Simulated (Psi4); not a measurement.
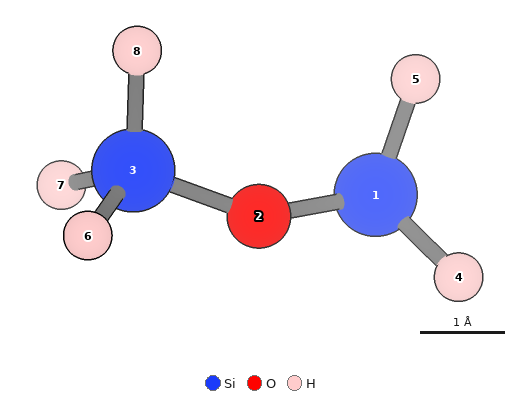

The input geometry (ball-and-stick view, seen at a tilt; atoms are numbered from 1 in the order of the input). Bond lengths as drawn: H–Si 1.48 to 1.49 Å and O–Si 1.64 Å.

## Si2H5O: single-point calculation

System: Si2H5O, multiplicity 4, SMILES [SiH2]O[SiH3].
Method: MP2/6-31G, UHF (Psi4 1.11).

The geometry is that of the parent species in another charge or spin state. The geometry comes from this level: PBE0-D4/def2-TZVP.

**The input (calc.py)**
```python
import psi4

psi4.set_memory('1600 MB')
psi4.set_num_threads(1)
psi4.core.set_output_file('psi4.out', False)

molecule = psi4.geometry("""
0 4
Si    -2.42111711     1.76311447    -1.63631385
O     -0.66575051    -0.52761153    -0.52326516
Si     1.44564049    -1.36627199     1.57962207
H     -3.59577087     0.86568354    -4.03191966
H     -0.83261333     4.04779336    -2.11403662
H      2.44133718    -3.88263130     0.85623491
H      0.26097118    -1.51045809     4.12035884
H      3.54153573     0.50266715     1.64368378
units bohr
symmetry c1
""")

psi4.set_options({
    'basis': '6-31G',
    'reference': 'uhf',
    'puream': True,
    'scf_type': 'df',
    'num_frozen_docc': 11,
    'maxiter': 100,
})

e_tot, wfn = psi4.energy("mp2", molecule=molecule, return_wfn=True)
print(f'mp2 energy: {e_tot:.10f} Eh')
for k, v in sorted(psi4.core.scalar_variables().items()):
    print(f'{k:45s} {v:18.10f}')
```

Hardware: 1 thread of Intel Xeon @ 2.90GHz (Ice Lake), 16 GiB of memory available, shared host.

Launch command:
```bash
python calc.py
```

**Output**
```
=> Loading Basis Set <=

    Name: 6-31G
    Role: ORBITAL
    Keyword: BASIS

         ---------------------------------------------------------
                                   SCF
                              UHF Reference
                        1 Threads,   1525 MiB Core
         ---------------------------------------------------------

  ==> Geometry <==

    Molecular point group: c1
    Full point group: C1

    Geometry (in Bohr), charge = 0, multiplicity = 4:

       Center              X                  Y                   Z               Mass
    ------------   -----------------  -----------------  -----------------  -----------------
         SI          -1.952084992865     1.728218507815    -1.513208642910    27.976926534650
         O           -0.196718392865    -0.562507492185    -0.400159952910    15.994914619570
         SI           1.914672607135    -1.401167952185     1.702727277090    27.976926534650
         H           -3.126738752865     0.830787577815    -3.908814452910     1.007825032230
         H           -0.363581212865     4.012897397815    -1.990931412910     1.007825032230
         H            2.910369297135    -3.917527262185     0.979340117090     1.007825032230
         H            0.730003297135    -1.545354052185     4.243464047090     1.007825032230
         H            4.010567847135     0.467771187815     1.766788987090     1.007825032230

  Running in c1 symmetry.

  Rotational constants: A =      1.36962  B =      0.10326  C =      0.10049 [cm^-1]
  Rotational constants: A =  41060.14499  B =   3095.58521  C =   3012.53589 [MHz]
  Nuclear repulsion =  149.818918800842255

  Charge       = 0
  Multiplicity = 4
  Electrons    = 41
  Nalpha       = 22
  Nbeta        = 19

  ==> Algorithm <==

  SCF Algorithm Type is DF.
  DIIS enabled.
  MOM disabled.
  Fractional occupation disabled.
  Guess Type is SAD.
  Energy threshold   = 1.00e-08
  Density threshold  = 1.00e-08
  Integral threshold = 1.00e-12

  ==> Primary Basis <==

  Basis Set: 6-31G
    Blend: 6-31G
    Number of shells: 29
    Number of basis functions: 45
    Number of Cartesian functions: 45
    Spherical Harmonics?: true
    Max angular momentum: 1

   => Loading Basis Set <=

    Name: (6-31G AUX)
    Role: JKFIT
    Keyword: DF_BASIS_SCF

  ==> Integral Setup <==

  DFHelper Memory: AOs need 0.008 GiB; user supplied 1.118 GiB.
  SCF_SUBTYPE=INCORE selected. In-core MEM_DF algorithm will be used.
  Using in-core AOs.

  ==> MemDFJK: Density-Fitted J/K Matrices <==

    J tasked:                   Yes
    K tasked:                   Yes
    wK tasked:                   No
    Memory [MiB]:              1144
    Algorithm:                 Core
    Schwarz Cutoff:           1E-12
    Mask sparsity (%):       1.5802
    Fitting Condition:        1E-10

   => Auxiliary Basis Set <=

  Basis Set: (6-31G AUX)
    Blend: CC-PVDZ-JKFIT
    Number of shells: 141
    Number of basis functions: 409
    Number of Cartesian functions: 466
    Spherical Harmonics?: true
    Max angular momentum: 3

  Minimum eigenvalue in the overlap matrix is 2.0575093783E-02.
  Reciprocal condition number of the overlap matrix is 5.0439777487E-03.
    Using symmetric orthogonalization.

  ==> Pre-Iterations <==

  SCF Guess: Superposition of Atomic Densities via on-the-fly atomic UHF (no occupation information).

   -------------------------
    Irrep   Nso     Nmo
   -------------------------
     A         45      45
   -------------------------
    Total      45      45
   -------------------------

  ==> Iterations <==

                           Total Energy        Delta E     RMS |[F,P]|

   @DF-UHF iter SAD:  -654.68429749903248   -6.54684e+02   0.00000e+00
   @DF-UHF iter   1:  -655.07019988088064   -3.85902e-01   9.61490e-03 ADIIS/DIIS
   @DF-UHF iter   2:  -655.11312775781516   -4.29279e-02   1.01922e-02 ADIIS/DIIS
   @DF-UHF iter   3:  -655.19633723793640   -8.32095e-02   1.58348e-03 ADIIS/DIIS
   @DF-UHF iter   4:  -655.21277066286007   -1.64334e-02   1.33584e-03 ADIIS/DIIS
   @DF-UHF iter   5:  -655.22925419987644   -1.64835e-02   6.28813e-04 ADIIS/DIIS
   @DF-UHF iter   6:  -655.23252113944659   -3.26694e-03   4.03702e-04 ADIIS/DIIS
   @DF-UHF iter   7:  -655.23378720102914   -1.26606e-03   1.98583e-04 ADIIS/DIIS
   @DF-UHF iter   8:  -655.23410858464013   -3.21384e-04   7.90121e-05 DIIS
   @DF-UHF iter   9:  -655.23414077849122   -3.21939e-05   7.95327e-05 DIIS
   @DF-UHF iter  10:  -655.23417479520913   -3.40167e-05   5.39100e-05 DIIS
   @DF-UHF iter  11:  -655.23420073405396   -2.59388e-05   5.18339e-05 DIIS
   @DF-UHF iter  12:  -655.23425865747959   -5.79234e-05   4.60339e-05 DIIS
   @DF-UHF iter  13:  -655.23440635489294   -1.47697e-04   3.61886e-05 DIIS
   @DF-UHF iter  14:  -655.23452322870708   -1.16874e-04   2.96164e-05 DIIS
   @DF-UHF iter  15:  -655.23459653098598   -7.33023e-05   1.83345e-05 DIIS
   @DF-UHF iter  16:  -655.23461906046896   -2.25295e-05   1.03765e-05 DIIS
   @DF-UHF iter  17:  -655.23461988724330   -8.26774e-07   6.06300e-06 DIIS
   @DF-UHF iter  18:  -655.23462065038439   -7.63141e-07   4.65869e-06 DIIS
   @DF-UHF iter  19:  -655.23462075524799   -1.04864e-07   1.32027e-06 DIIS
   @DF-UHF iter  20:  -655.23462076300132   -7.75333e-09   7.65041e-07 DIIS
   @DF-UHF iter  21:  -655.23462076527994   -2.27863e-09   3.75380e-07 DIIS
   @DF-UHF iter  22:  -655.23462076596695   -6.87010e-10   1.00935e-07 DIIS
   @DF-UHF iter  23:  -655.23462076604790   -8.09450e-11   3.71556e-08 DIIS
   @DF-UHF iter  24:  -655.23462076605517   -7.27596e-12   2.18043e-08 DIIS
   @DF-UHF iter  25:  -655.23462076605824   -3.06954e-12   8.28125e-09 DIIS
  Energy and wave function converged.

  ==> Post-Iterations <==

   @Spin Contamination Metric:   9.196918111E-03
   @S^2 Expected:                3.750000000E+00
   @S^2 Observed:                3.759196918E+00
   @S   Expected:                1.500000000E+00
   @S   Observed:                1.500000000E+00

    Orbital Energies [Eh]
    ---------------------

    Alpha Occupied:

       1A    -68.835683     2A    -68.822905     3A    -20.744777
       4A     -6.202432     5A     -6.188931     6A     -4.310923
       7A     -4.305888     8A     -4.305869     9A     -4.298206
      10A     -4.294469    11A     -4.289665    12A     -1.552384
      13A     -0.909334    14A     -0.816298    15A     -0.743932
      16A     -0.709771    17A     -0.650739    18A     -0.509902
      19A     -0.498374    20A     -0.492863    21A     -0.349025
      22A     -0.126280

    Alpha Virtual:

      23A      0.110735    24A      0.150227    25A      0.173248
      26A      0.196212    27A      0.233351    28A      0.251286
      29A      0.275649    30A      0.336871    31A      0.350671
      32A      0.358083    33A      0.367413    34A      0.384033
      35A      0.462449    36A      0.594325    37A      1.079464
      38A      1.114632    39A      1.167319    40A      1.186661
      41A      1.200405    42A      1.223506    43A      1.245275
      44A      1.510935    45A      1.574805

    Beta Occupied:

       1A    -68.834936     2A    -68.815563     3A    -20.694859
       4A     -6.201459     5A     -6.177981     6A     -4.306837
       7A     -4.306345     8A     -4.305128     9A     -4.284995
      10A     -4.284859    11A     -4.274930    12A     -1.371215
      13A     -0.859627    14A     -0.680789    15A     -0.658891
      16A     -0.587876    17A     -0.514229    18A     -0.486836
      19A     -0.471511

    Beta Virtual:

      20A     -0.066195    21A      0.053493    22A      0.120822
      23A      0.182263    24A      0.187943    25A      0.204003
      26A      0.238285    27A      0.263842    28A      0.273458
      29A      0.300505    30A      0.357758    31A      0.368474
      32A      0.379503    33A      0.390583    34A      0.446711
      35A      0.510676    36A      0.636262    37A      1.155274
      38A      1.182773    39A      1.191365    40A      1.200160
      41A      1.235252    42A      1.242270    43A      1.307320
      44A      1.543925    45A      1.645579

    Final Occupation by Irrep:
              A
    DOCC [    19 ]
    SOCC [     3 ]
    NA   [    22 ]
    NB   [    19 ]

  @DF-UHF Final Energy:  -655.23462076605824

   => Energetics <=

    Nuclear Repulsion Energy =            149.8189188008422548
    One-Electron Energy =               -1204.0295636382788871
    Two-Electron Energy =                 398.9760240713782764
    Total Energy =                       -655.2346207660582422

  UHF NO Occupations:
  HONO-2 :   20  A 1.0000000
  HONO-1 :   21  A 1.0000000
  HONO-0 :   22  A 1.0000000
  LUNO+0 :   23  A 0.0016171
  LUNO+1 :   24  A 0.0010248
  LUNO+2 :   25  A 0.0008979
  LUNO+3 :   26  A 0.0003972

Computation Completed

Properties will be evaluated at   0.000000,   0.000000,   0.000000 [a0]

Properties computed using the SCF density matrix

 Multipole Moments:

 ------------------------------------------------------------------------------------
     Multipole            Electronic (a.u.)      Nuclear  (a.u.)        Total (a.u.)
 ------------------------------------------------------------------------------------

 L = 1.  Multiply by 2.5417464519 to convert [e a0] to [Debye]
 Dipole X            :         -1.7187907            2.0630999            0.3443092
 Dipole Y            :         -0.1873131           -0.0727773           -0.2600904
 Dipole Z            :         -0.3305855            0.5418285            0.2112430
 Magnitude           :                                                    0.4804368

 ------------------------------------------------------------------------------------

	total time  =          1 seconds =       0.02 minutes

  //>>>>>>>>>>>>>>>>>>>>>>>>>>>>>>>>>>>//
  //               DFMP2               //
  //<<<<<<<<<<<<<<<<<<<<<<<<<<<<<<<<<<<//

   => Loading Basis Set <=

    Name: (6-31G AUX)
    Role: RIFIT
    Keyword: DF_BASIS_MP2

	 --------------------------------------------------------
	                          DF-MP2
	      2nd-Order Density-Fitted Moller-Plesset Theory
	              UMP2 Wavefunction,   1 Threads

	 --------------------------------------------------------

	 --------------------------------------------------------
	                 NBF =    45, NAUX =   278
	 --------------------------------------------------------
	   CLASS    FOCC     OCC    AOCC    AVIR     VIR    FVIR
	   ALPHA      11      22      11      23      23       0
	    BETA      11      19       8      26      26       0
	 --------------------------------------------------------

	-----------------------------------------------------------
	 ==================> DF-MP2 Energies <====================
	-----------------------------------------------------------
	 Reference Energy          =    -655.2346207660582422 [Eh]
	 Singles Energy            =      -0.0000000000000000 [Eh]
	 Same-Spin Energy          =      -0.0390269398442545 [Eh]
	 Opposite-Spin Energy      =      -0.1526552891256415 [Eh]
	 Correlation Energy        =      -0.1916822289698960 [Eh]
	 Total Energy              =    -655.4263029950280952 [Eh]
	-----------------------------------------------------------
	 ================> DF-SCS-MP2 Energies <==================
	-----------------------------------------------------------
	 SCS Same-Spin Scale       =       0.3333333333333333 [-]
	 SCS Opposite-Spin Scale   =       1.2000000000000000 [-]
	 SCS Same-Spin Energy      =      -0.0130089799480848 [Eh]
	 SCS Opposite-Spin Energy  =      -0.1831863469507698 [Eh]
	 SCS Correlation Energy    =      -0.1961953268988547 [Eh]
	 SCS Total Energy          =    -655.4308160929571159 [Eh]
	-----------------------------------------------------------

	total time  =          0 seconds =       0.00 minutes
```

**Standard output**
```
mp2 energy: -655.4263029950 Eh
CURRENT CORRELATION ENERGY                         -0.1916822290
CURRENT ENERGY                                   -655.4263029950
CURRENT REFERENCE ENERGY                         -655.2346207661
CUSTOM SCS-MP2 CORRELATION ENERGY                  -0.1961953269
CUSTOM SCS-MP2 TOTAL ENERGY                      -655.4308160930
DD SOLVATION ENERGY                                 0.0000000000
HF KINETIC ENERGY                                 656.2718082077
HF POTENTIAL ENERGY                             -1311.5064289737
HF TOTAL ENERGY                                  -655.2346207661
HF VIRIAL RATIO                                     1.9984195764
MP2 CORRELATION ENERGY                             -0.1916822290
MP2 DOUBLES ENERGY                                 -0.1916822290
MP2 OPPOSITE-SPIN CORRELATION ENERGY               -0.1526552891
MP2 SAME-SPIN CORRELATION ENERGY                   -0.0390269398
MP2 SINGLES ENERGY                                 -0.0000000000
MP2 TOTAL ENERGY                                 -655.4263029950
NUCLEAR REPULSION ENERGY                          149.8189188008
ONE-ELECTRON ENERGY                             -1204.0295636383
PCM POLARIZATION ENERGY                             0.0000000000
PE ENERGY                                           0.0000000000
SCF ITERATION ENERGY                             -655.2346207661
SCF ITERATIONS                                     25.0000000000
SCF TOTAL ENERGY                                 -655.2346207661
SCS-MP2 CORRELATION ENERGY                         -0.1961953269
SCS-MP2 TOTAL ENERGY                             -655.4308160930
TWO-ELECTRON ENERGY                               398.9760240714
```

**Summary**

```csv
quantity,value
outcome,converged
total energy,−655.426303 hartree
SCF energy,−655.234621 hartree
MP2 energy,−655.426303 hartree
correlation energy,−0.191682 hartree
basis functions,45
⟨S²⟩,3.759
wall time,2.2 s
peak memory,0.19 GiB
```
